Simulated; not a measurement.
## Run report: Si2H8O, molecular dynamics (part 2 of 2)

Continued. System: Si2H8O, SMILES [SiH4].[SiH3]O. Method: RKS r2SCAN-D4/cc-pVDZ.

Geometry of the input (Å):
```
Si -0.0243  -0.0813  -2.2001
H  -0.0787  -1.2049  -1.2307
H  -0.8442  1.0510  -1.7055
H  -0.5484  -0.5426  -3.5117
H  1.3857  0.3557  -2.3654
Si 0.4107  0.1025  1.8045
O  -1.1955  0.2826  1.4845
H  0.8196  -1.3285  1.7918
H  1.1217  0.8377  0.7326
H  0.7734  0.6747  3.1302
H  -1.8199  -0.1469  2.0697
```

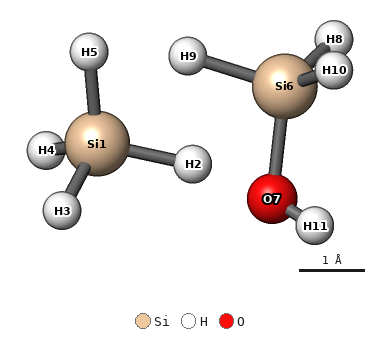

*The geometry at step 40 of the log (ball-and-stick view, seen at a tilt; atoms are numbered from 1 in the order of the input).*

### The program's output, continued
```
md step    80: t =    40.00 fs  T =   564.3 K  F+E_penalty+E_count = -17929.33334838 eV  E_kin = 0.656463 eV  conserved = -17928.72320569 eV  (25 SCF iters, 3 dispersion substeps)
Total energy: -17929.33336056 eV, -658.8908480618 hartree
Atom 0 at    -0.102626    -0.065679    -2.074086 Å, force     0.049183     0.294043    -0.894438 eV/Å
Atom 1 at    -0.898193    -1.052736    -1.258277 Å, force    -0.047617     0.444091    -0.056212 eV/Å
Atom 2 at    -0.776283     1.332335    -2.404631 Å, force     0.220905    -1.389590     0.116660 eV/Å
Atom 3 at     0.346812    -0.894217    -3.326579 Å, force    -0.343988     0.817391     0.650528 eV/Å
Atom 4 at     1.128128     0.368736    -1.346556 Å, force     0.061640    -0.210798     0.096411 eV/Å
Atom 5 at     0.445355     0.117492     1.771527 Å, force     1.324959    -0.664008     2.309648 eV/Å
Atom 6 at    -1.122362     0.176699     1.291764 Å, force    -3.127875     1.164125     0.845652 eV/Å
Atom 7 at     0.858827    -1.285282     1.383411 Å, force     0.049136     0.159731     0.468648 eV/Å
Atom 8 at     1.416796     0.946775     1.086589 Å, force     0.279661     0.853746    -0.576062 eV/Å
Atom 9 at     0.633456     0.559425     3.338109 Å, force    -0.315072    -0.738904    -1.563596 eV/Å
Atom 10 at    -1.844601     0.550601     1.905791 Å, force     1.849069    -0.729828    -1.397238 eV/Å
Dipole moment:    -0.233923     0.141012     0.254057 e Å
```

### Trajectory as extended XYZ (Å, eV, eV/Å), 19 of the 81 frames kept, from step=0 to step=80
```
11
Properties=species:S:1:pos:R:3:forces:R:3 step=0 time_fs=0.0 energy=-17929.89216 temperature=1000.0
Si   -0.0243   -0.0813   -2.2001   -0.0013   0.0015   0.0140
H    -0.0787   -1.2049   -1.2307   -0.0094  -0.1515   0.1274
H    -0.8442    1.0510   -1.7055   -0.1150   0.1523   0.0744
H    -0.5484   -0.5426   -3.5117   -0.0714  -0.0622  -0.1817
H     1.3857    0.3557   -2.3654    0.1885   0.0578  -0.0274
Si    0.4107    0.1025    1.8045    0.9158  -0.1547   0.2585
O    -1.1955    0.2826    1.4845   -0.9727   0.3674  -0.5782
H     0.8196   -1.3285    1.7918    0.1082  -0.2186  -0.0018
H     1.1217    0.8377    0.7326    0.0847   0.1019  -0.1457
H     0.7734    0.6747    3.1302    0.0967   0.0924   0.2065
H    -1.8199   -0.1469    2.0697   -0.2240  -0.1864   0.2540
11
Properties=species:S:1:pos:R:3:forces:R:3 step=4 time_fs=2.0 energy=-17929.51178 temperature=679.5
Si   -0.0356   -0.0779   -2.1930    1.3320  -0.7842  -0.0809
H    -0.0764   -1.2252   -1.2487   -0.1331  -0.0390   0.2321
H    -0.7677    1.0669   -1.7457   -0.8793   0.8677   0.3543
H    -0.4350   -0.6012   -3.5075   -0.3175  -0.0041  -0.4671
H     1.3980    0.3536   -2.3033   -0.0085  -0.0410  -0.0277
Si    0.4130    0.0982    1.8096    0.8737  -0.6351  -2.8922
O    -1.2003    0.2808    1.4752    1.9506   1.6422  -2.9812
H     0.9104   -1.3235    1.7359   -0.1655   0.0699   0.1286
H     1.1786    0.8755    0.7117   -0.5104  -0.4003   0.5353
H     0.7176    0.6788    3.0206    0.6630   0.9934   2.4992
H    -1.7922   -0.0740    2.0534   -2.8049  -1.6695   2.6995
11
Properties=species:S:1:pos:R:3:forces:R:3 step=9 time_fs=4.5 energy=-17929.44987 temperature=623.8
Si   -0.0471   -0.0752   -2.1843    1.8760  -1.0011  -0.2327
H    -0.0811   -1.2515   -1.2591   -0.2794   0.2087   0.2424
H    -0.7180    1.1305   -1.7784   -0.9680   0.6353   0.2162
H    -0.3099   -0.6730   -3.5248   -0.3907   0.2943  -0.1800
H     1.4121    0.3485   -2.2273   -0.2427  -0.1364  -0.0326
Si    0.4178    0.0916    1.8108    1.2006  -0.3565  -3.0317
O    -1.2024    0.2826    1.4561   -1.7593  -0.7132   0.7990
H     1.0139   -1.3124    1.6738   -0.4705   0.3427   0.3315
H     1.2221    0.9016    0.7139   -0.8128  -0.5799   0.7603
H     0.6818    0.7347    3.0121    0.5872   0.7694   2.2841
H    -1.8644   -0.0477    2.1365    1.2597   0.5367  -1.1567
11
Properties=species:S:1:pos:R:3:forces:R:3 step=13 time_fs=6.5 energy=-17929.40075 temperature=582.6
Si   -0.0535   -0.0745   -2.1777    1.5974  -0.4555  -0.2917
H    -0.0964   -1.2645   -1.2569   -0.3733   0.3694   0.2121
H    -0.7189    1.2082   -1.7951   -0.5232  -0.3498  -0.1203
H    -0.2265   -0.7187   -3.5471   -0.4102   0.5775   0.2503
H     1.4138    0.3389   -2.1678   -0.2956  -0.1396  -0.0359
Si    0.4234    0.0858    1.8071    1.2788   0.8630  -0.7831
O    -1.2075    0.2829    1.4417   -2.2402  -1.1161   1.7842
H     1.0776   -1.2902    1.6377   -0.6035   0.2813   0.4545
H     1.2235    0.8987    0.7470   -0.6996  -0.3747   0.5080
H     0.6783    0.8117    3.1019    0.1247  -0.4709   0.1198
H    -1.8900   -0.0154    2.1741    2.1448   0.8154  -2.0979
11
Properties=species:S:1:pos:R:3:forces:R:3 step=18 time_fs=9.0 energy=-17929.27353 temperature=472.3
Si   -0.0586   -0.0744   -2.1700    1.1030   0.1499  -0.3147
H    -0.1358   -1.2609   -1.2429   -0.4429   0.4175   0.1832
H    -0.7468    1.2837   -1.8230   -0.0690  -1.2408  -0.3570
H    -0.1445   -0.7445   -3.5609   -0.4556   0.7304   0.5257
H     1.4012    0.3200   -2.0953   -0.1415  -0.0543  -0.0232
Si    0.4326    0.0802    1.8012    0.3169   1.6101   1.2152
O    -1.2203    0.2798    1.4288    1.1774  -0.1817  -0.8785
H     1.1253   -1.2495    1.6170   -0.5727  -0.1285   0.4948
H     1.1906    0.8782    0.8117   -0.1059   0.3081  -0.2957
H     0.6803    0.8812    3.2183   -0.1626  -1.3104  -1.3629
H    -1.8236    0.0619    2.1254   -0.6471  -0.3002   0.8132
11
Properties=species:S:1:pos:R:3:forces:R:3 step=22 time_fs=11.0 energy=-17929.06818 temperature=300.4
Si   -0.0609   -0.0742   -2.1644    0.7747   0.3444  -0.2071
H    -0.1862   -1.2404   -1.2238   -0.4540   0.3424   0.1659
H    -0.7738    1.2946   -1.8596    0.0619  -1.3540  -0.3597
H    -0.0984   -0.7347   -3.5509   -0.4772   0.6251   0.4049
H     1.3847    0.3023   -2.0383    0.0875   0.0437   0.0075
Si    0.4406    0.0782    1.7981   -0.7100   1.6191   2.0826
O    -1.2281    0.2766    1.4166    3.2639   0.1575  -2.8163
H     1.1389   -1.2214    1.6214   -0.4158  -0.5316   0.4361
H     1.1581    0.8730    0.8532    0.4595   0.9000  -0.9881
H     0.6760    0.8838    3.2584   -0.2067  -1.4191  -1.6415
H    -1.7877    0.1161    2.1117   -2.3837  -0.7274   2.9159
11
Properties=species:S:1:pos:R:3:forces:R:3 step=27 time_fs=13.5 energy=-17929.41543 temperature=597.3
Si   -0.0622   -0.0734   -2.1576    0.6660   0.1762   0.1950
H    -0.2734   -1.1970   -1.1911   -0.4019   0.1938   0.1035
H    -0.8056    1.2390   -1.9239   -0.0994  -0.7320  -0.2001
H    -0.0660   -0.6906   -3.5194   -0.4367   0.2347  -0.1427
H     1.3693    0.2828   -1.9663    0.2636   0.1260   0.0481
Si    0.4493    0.0787    1.7981   -1.1079   1.6400   1.6054
O    -1.2292    0.2725    1.3947   -0.2869  -0.7489   1.8308
H     1.1343   -1.2149    1.6497   -0.2478  -0.7046   0.2885
H     1.1407    0.9127    0.8544    0.4558   0.7153  -0.8420
H     0.6602    0.8126    3.2232   -0.1126  -1.0671  -1.1888
H    -1.8334    0.1541    2.2049    1.3079   0.1667  -1.6977
11
Properties=species:S:1:pos:R:3:forces:R:3 step=31 time_fs=15.5 energy=-17929.58520 temperature=744.5
Si   -0.0622   -0.0724   -2.1519    0.9288  -0.3476   0.6124
H    -0.3605   -1.1534   -1.1605   -0.2907   0.0977  -0.0157
H    -0.8353    1.1620   -1.9845   -0.4845   0.2572  -0.0159
H    -0.0589   -0.6441   -3.4987   -0.3334  -0.1440  -0.6342
H     1.3672    0.2721   -1.9068    0.1709   0.1316   0.0422
Si    0.4545    0.0817    1.8005   -0.9141   1.3113  -0.4588
O    -1.2298    0.2675    1.3806   -0.6581  -0.7070   2.6202
H     1.1190   -1.2387    1.6852   -0.2672  -0.4208   0.1248
H     1.1458    0.9748    0.8197    0.0156  -0.0711  -0.0449
H     0.6427    0.7098    3.1448    0.0852  -0.2504   0.1992
H    -1.8325    0.1875    2.2299    1.7474   0.1432  -2.4294
11
Properties=species:S:1:pos:R:3:forces:R:3 step=36 time_fs=18.0 energy=-17929.49725 temperature=671.3
Si   -0.0604   -0.0720   -2.1436    1.0607  -0.8385   0.7606
H    -0.4842   -1.0936   -1.1239   -0.0591   0.0298  -0.2299
H    -0.8997    1.0825   -2.0609   -0.7316   1.0737   0.1007
H    -0.0671   -0.5942   -3.5060   -0.1402  -0.3761  -0.6383
H     1.3722    0.2657   -1.8305   -0.1387   0.1001  -0.0314
Si    0.4593    0.0877    1.8020   -0.8764   0.1707  -3.7301
O    -1.2316    0.2589    1.3706    2.1986  -0.3995  -0.8843
H     1.0849   -1.2884    1.7353   -0.3568   0.1481  -0.1228
H     1.1522    1.0463    0.7763   -0.3196  -0.8099   0.7313
H     0.6268    0.5739    3.0710    0.3834   1.0045   2.7838
H    -1.7536    0.2352    2.1519   -1.0204  -0.1028   1.2604
11
Properties=species:S:1:pos:R:3:forces:R:3 step=40 time_fs=20.0 energy=-17929.45881 temperature=641.5
Si   -0.0574   -0.0728   -2.1358    0.3101  -0.4576   0.3843
H    -0.5865   -1.0442   -1.1038    0.1642  -0.0135  -0.3747
H    -0.9803    1.0602   -2.1182   -0.1870   0.6973   0.1112
H    -0.0803   -0.5692   -3.5381    0.0311  -0.3238  -0.0748
H     1.3714    0.2651   -1.7705   -0.3279   0.0835  -0.1044
Si    0.4618    0.0929    1.7982   -0.7877  -0.0034  -3.2172
O    -1.2279    0.2509    1.3612    3.2537  -0.4188  -2.4108
H     1.0428   -1.3240    1.7710   -0.3295   0.4635  -0.3074
H     1.1452    1.0718    0.7699   -0.2857  -0.9367   0.8915
H     0.6287    0.5013    3.1161    0.2836   0.8909   2.2351
H    -1.7216    0.2710    2.1273   -2.1249   0.0186   2.8672
11
Properties=species:S:1:pos:R:3:forces:R:3 step=44 time_fs=22.0 energy=-17929.59732 temperature=760.2
Si   -0.0540   -0.0742   -2.1275   -0.8574   0.1786  -0.2004
H    -0.6828   -0.9954   -1.0978    0.3622  -0.0827  -0.4273
H    -1.0673    1.0638   -2.1712    0.6353   0.0180   0.1616
H    -0.0923   -0.5564   -3.5731    0.1871  -0.2187   0.5369
H     1.3586    0.2676   -1.7143   -0.3384   0.0906  -0.1401
Si    0.4633    0.0982    1.7902   -0.7514   0.0509  -0.3460
O    -1.2173    0.2418    1.3473    0.2273  -0.0915   1.7574
H     0.9883   -1.3426    1.7951   -0.1814   0.5349  -0.4267
H     1.1279    1.0628    0.7962    0.0120  -0.6290   0.6007
H     0.6410    0.4614    3.2411    0.0075   0.3234  -0.1477
H    -1.7565    0.3061    2.1907    0.6971  -0.1743  -1.3683
11
Properties=species:S:1:pos:R:3:forces:R:3 step=49 time_fs=24.5 energy=-17929.20643 temperature=430.4
Si   -0.0515   -0.0756   -2.1176   -1.9684   0.6629  -0.7587
H    -0.7835   -0.9394   -1.1126    0.4989  -0.2363  -0.3310
H    -1.1406    1.0686   -2.2285    1.2477  -0.3944   0.2524
H    -0.0969   -0.5522   -3.5876    0.3304  -0.1752   0.8645
H     1.3256    0.2760   -1.6511   -0.1220   0.1279  -0.1050
Si    0.4635    0.1048    1.7797   -1.2042  -0.5254   2.3728
O    -1.2031    0.2304    1.3353   -0.8474   0.2945   2.7760
H     0.9116   -1.3387    1.8024    0.1023   0.2692  -0.4757
H     1.1103    1.0223    0.8570    0.6957   0.2904  -0.2915
H     0.6564    0.4290    3.3865   -0.1825   0.0633  -1.8425
H    -1.7671    0.3398    2.2034    1.4495  -0.3768  -2.4614
11
Properties=species:S:1:pos:R:3:forces:R:3 step=53 time_fs=26.5 energy=-17929.15460 temperature=385.2
Si   -0.0524   -0.0758   -2.1107   -2.2608   0.7904  -0.8488
H    -0.8434   -0.9043   -1.1388    0.4907  -0.4022  -0.1447
H    -1.1482    1.0574   -2.2639    1.2662  -0.3075   0.2837
H    -0.0868   -0.5568   -3.5639    0.3977  -0.2499   0.6654
H     1.2932    0.2880   -1.6050    0.0902   0.1501  -0.0433
Si    0.4619    0.1094    1.7747   -1.5045  -0.8518   3.2145
O    -1.1934    0.2218    1.3327    0.9313   0.0370  -0.1425
H     0.8536   -1.3236    1.7879    0.3341  -0.1301  -0.4688
H     1.1235    0.9989    0.8966    1.0831   0.8558  -0.8144
H     0.6616    0.4068    3.4303   -0.2414   0.0649  -2.1578
H    -1.7205    0.3526    2.1181   -0.5866   0.0433   0.4566
11
Properties=species:S:1:pos:R:3:forces:R:3 step=58 time_fs=29.0 energy=-17929.31392 temperature=525.2
Si   -0.0578   -0.0745   -2.1036   -1.7198   0.6395  -0.3720
H    -0.8926   -0.8826   -1.1782    0.3730  -0.5767   0.1261
H    -1.0928    1.0299   -2.2934    0.7070   0.2756   0.2047
H    -0.0527   -0.5770   -3.5020    0.4410  -0.4657  -0.0466
H     1.2576    0.3109   -1.5496    0.1769   0.1009  -0.0146
Si    0.4571    0.1136    1.7743   -0.8043  -0.3566   2.3782
O    -1.1774    0.2109    1.3277    1.9966  -0.2894  -2.2617
H     0.7995   -1.3127    1.7446    0.5181  -0.4595  -0.4432
H     1.1946    1.0112    0.9068    0.6033   0.3845  -0.3275
H     0.6553    0.3831    3.3719   -0.2119   0.1703  -1.6738
H    -1.7078    0.3762    2.0542   -2.0799   0.5771   2.4303
11
Properties=species:S:1:pos:R:3:forces:R:3 step=62 time_fs=31.0 energy=-17929.53777 temperature=719.4
Si   -0.0648   -0.0725   -2.0986   -0.7790   0.1577   0.2289
H    -0.9157   -0.8893   -1.2055    0.2825  -0.5753   0.2467
H    -1.0168    1.0185   -2.3083   -0.0657   0.9962   0.0232
H    -0.0065   -0.6126   -3.4519    0.4538  -0.5957  -0.5557
H     1.2360    0.3336   -1.5060    0.0785  -0.0155  -0.0558
Si    0.4520    0.1163    1.7777    0.2717  -0.1525   0.4174
O    -1.1599    0.2016    1.3185   -1.6838   0.7834   1.4184
H     0.7776   -1.3218    1.6908    0.5260  -0.2887  -0.3774
H     1.2787    1.0390    0.8994   -0.1592  -0.3296   0.3537
H     0.6414    0.3713    3.2541   -0.0315   0.3877  -0.1675
H    -1.7735    0.4149    2.0913    1.1067  -0.3676  -1.5320
11
Properties=species:S:1:pos:R:3:forces:R:3 step=67 time_fs=33.5 energy=-17929.34434 temperature=560.6
Si   -0.0750   -0.0698   -2.0918   -0.0090  -0.4637   0.3624
H    -0.9292   -0.9271   -1.2272    0.2567  -0.3069   0.1799
H    -0.9264    1.0584   -2.3266   -0.5705   1.2755  -0.1743
H     0.0755   -0.6876   -3.4167    0.3632  -0.3587  -0.3749
H     1.2124    0.3605   -1.4546   -0.0815  -0.1868  -0.1170
Si    0.4462    0.1192    1.7821    1.1825  -0.8709  -3.0287
O    -1.1435    0.1926    1.3113   -2.8120   1.0987   1.6999
H     0.7776   -1.3456    1.6041    0.3846   0.2996  -0.1501
H     1.3739    1.0556    0.9095   -0.7909  -0.7382   0.7172
H     0.6242    0.3799    3.1134    0.3320   0.8342   2.9216
H    -1.8020    0.4450    2.0648    1.7448  -0.5828  -2.0359
11
Properties=species:S:1:pos:R:3:forces:R:3 step=71 time_fs=35.5 energy=-17929.51880 temperature=710.8
Si   -0.0833   -0.0682   -2.0858   -0.0673  -0.3616  -0.1329
H    -0.9289   -0.9713   -1.2367    0.2533   0.0266   0.0346
H    -0.8755    1.1422   -2.3476   -0.2589   0.4423  -0.1267
H     0.1569   -0.7635   -3.4045    0.1495   0.1201   0.2112
H     1.1907    0.3746   -1.4181   -0.1253  -0.2730  -0.1120
Si    0.4433    0.1204    1.7817    1.6684  -1.2281  -3.0508
O    -1.1373    0.1881    1.3096   -0.1759   0.0379  -1.3094
H     0.7946   -1.3540    1.5275    0.2309   0.6594   0.1183
H     1.4188    1.0390    0.9467   -0.9041  -0.6283   0.5978
H     0.6225    0.4198    3.1091    0.2608   0.6834   2.8094
H    -1.7584    0.4475    1.9640   -1.0314   0.5215   0.9607
11
Properties=species:S:1:pos:R:3:forces:R:3 step=76 time_fs=38.0 energy=-17929.62217 temperature=804.9
Si   -0.0939   -0.0669   -2.0787   -0.1616   0.0824  -0.7438
H    -0.9155   -1.0242   -1.2471    0.1481   0.3549  -0.0788
H    -0.8236    1.2654   -2.3799    0.1771  -0.8574   0.0445
H     0.2657   -0.8504   -3.3765   -0.1707   0.6481   0.6875
H     1.1572    0.3779   -1.3779   -0.0489  -0.2746  -0.0182
Si    0.4429    0.1196    1.7760    1.8714  -0.8831   0.3338
O    -1.1295    0.1823    1.3026    0.4652  -0.4276  -2.0132
H     0.8278   -1.3301    1.4388    0.0851   0.6075   0.3933
H     1.4291    0.9878    1.0227   -0.4626   0.0336   0.0340
H     0.6316    0.5010    3.2344   -0.1698  -0.2418  -0.2244
H    -1.7682    0.4841    1.8956   -1.7333   0.9579   1.5854
11
Properties=species:S:1:pos:R:3:forces:R:3 step=80 time_fs=40.0 energy=-17929.33335 temperature=564.3
Si   -0.1026   -0.0657   -2.0741    0.0492   0.2940  -0.8944
H    -0.8982   -1.0527   -1.2583   -0.0476   0.4441  -0.0562
H    -0.7763    1.3323   -2.4046    0.2209  -1.3896   0.1167
H     0.3468   -0.8942   -3.3266   -0.3440   0.8174   0.6505
H     1.1281    0.3687   -1.3466    0.0616  -0.2108   0.0964
Si    0.4454    0.1175    1.7715    1.3250  -0.6640   2.3096
O    -1.1224    0.1767    1.2918   -3.1279   1.1641   0.8457
H     0.8588   -1.2853    1.3834    0.0491   0.1597   0.4686
H     1.4168    0.9468    1.0866    0.2797   0.8537  -0.5761
H     0.6335    0.5594    3.3381   -0.3151  -0.7389  -1.5636
H    -1.8446    0.5506    1.9058    1.8491  -0.7298  -1.3972
```

### Summary

| quantity | value |
| --- | --- |
| outcome | finished |
| mean temperature over the second half | 611 K |
| trajectory | 80 steps, 40 fs |
| ensemble | nvt_nose_hoover |
| temperature in the input | 1000 K |
| time step | 0.5 fs |
| potential energy (last step) | −17929.3334 eV |
| mean-field energy (last step) | −17929.2875 eV |
| dispersion energy (last step) | −0.0458 eV |
| SCF solution under orbital rotations (last step) | stable |
| largest force (length of the vector) (last step) | 3.443 eV/Å |
| dipole moment (last step) | 1.79 D |
| hardware | 4 threads of Arm Neoverse N1, 15 GiB of memory available, shared host |
| wall time | 2.7 min (CPU time 10 min) |
| peak memory | 0.51 GiB |

So short a trajectory is not equilibrated. The mean temperature stays far from the 1000 K of the thermostat over the second half: the run isn't equilibrated.
